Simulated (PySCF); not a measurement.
## A study: C$_{5}$H$_{6}$N, charge +1, SMILES `c1cc[nH+]cc1`

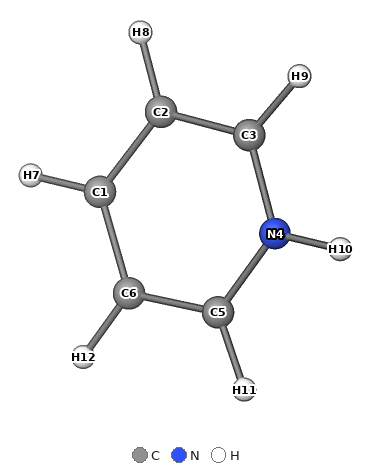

The molecule, with its atoms numbered as below. No frequency check shows the geometry to be a minimum.

Geometry (Å), atoms numbered from 1:

```
C1       1.4154   -0.0065    0.0000
C2       0.7079   -1.2046    0.0000
C3      -0.6722   -1.1690    0.0000
N4      -1.3093    0.0060    0.0000
C5      -0.6610    1.1754    0.0000
C6       0.7194    1.1978    0.0000
H7       2.4949   -0.0115    0.0000
H8       1.2212   -2.1531    0.0000
H9      -1.2710   -2.0681    0.0000
H10     -2.3281    0.0106    0.0000
H11     -1.2511    2.0802    0.0000
H12      1.2418    2.1413    0.0000
```

### 1. In an electric field

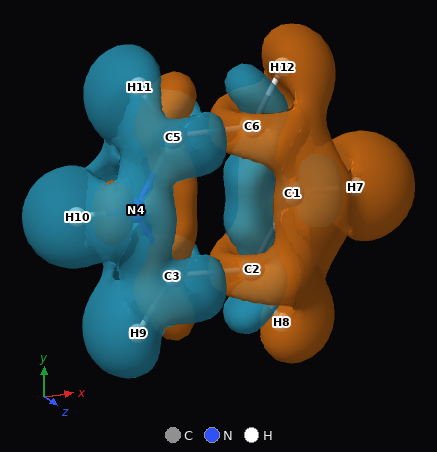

Change of the electron density in a uniform field of 0.10 V/Å, surfaces at ±0.0006 e/Å³ (light blue: gain, orange: loss).

Level of theory: ωB97X/cc-pVDZ (PySCF), at a geometry from GFN2-xTB. A basis without diffuse functions makes polarisabilities too small.

The field was applied in both directions; the picture shows the one opposite to the script's first.

Along which Cartesian direction does the field point?

Answer. Along +x: electrons gather on the −x side, against the field.

How large is the response?

Answer. The induced dipole is 0.32 D (along the field); α along this axis, from the fields in both directions, is 62 bohr³ (9.2 Å³).

### 2. Removing or adding an electron

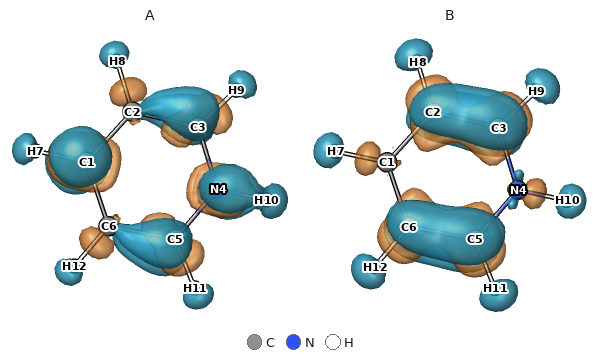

The two Fukui functions at ±0.03 e/Å³ (light blue positive, orange negative).

Level of theory: PBE0/def2-SVPD (PySCF), at a geometry from GFN2-xTB.

Which panel is f⁻ (electron removed) and which f⁺ (electron added)?

Answer. A is f⁺, B is f⁻. f⁻ (Hirshfeld-condensed) is largest on C3 and C5 (0.15 each) and C2 and C6 (0.14 each); the vertical ionisation energy is 15.56 eV (the stability of the dication's solution wasn't checked). f⁺ (Hirshfeld-condensed) is largest on C1 (0.15), C3 and C5 (0.12 each) and N4 (0.10); the vertical electron affinity is 5.04 eV (the stability of the neutral species's solution wasn't checked).

What chemical potential and hardness follow from the two energies?

Answer. μ = −(I + A)/2 = −10.30 eV and η = I − A = 10.52 eV.

### 3. Localised orbitals

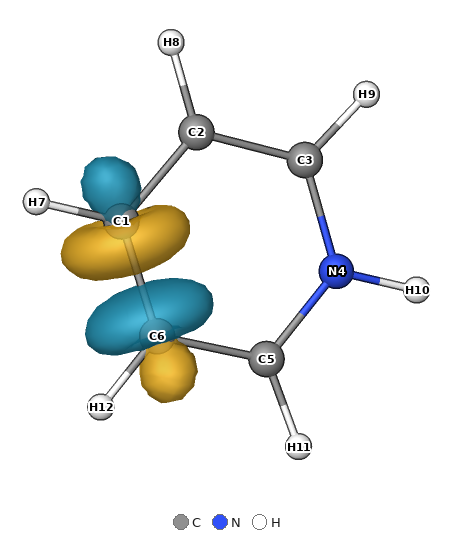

Intrinsic bond orbitals (IBO), occupied and valence-virtual; each surface holds about 70 % of the orbital's density. Energies are diagonal elements of the Fock matrix.

Computed with PySCF, M06-2X/def2-SVP, geometry: GFN2-xTB.

What does this orbital represent?

Answer. σ* orbital C6–C1 (C6 50 %, C1 50 %; 10.8 eV).

The PySCF runs shown took 18 s, 56 s and 13 s on 1 thread of Intel(R) Xeon(R) 6975P-C (Granite Rapids), on a shared host.
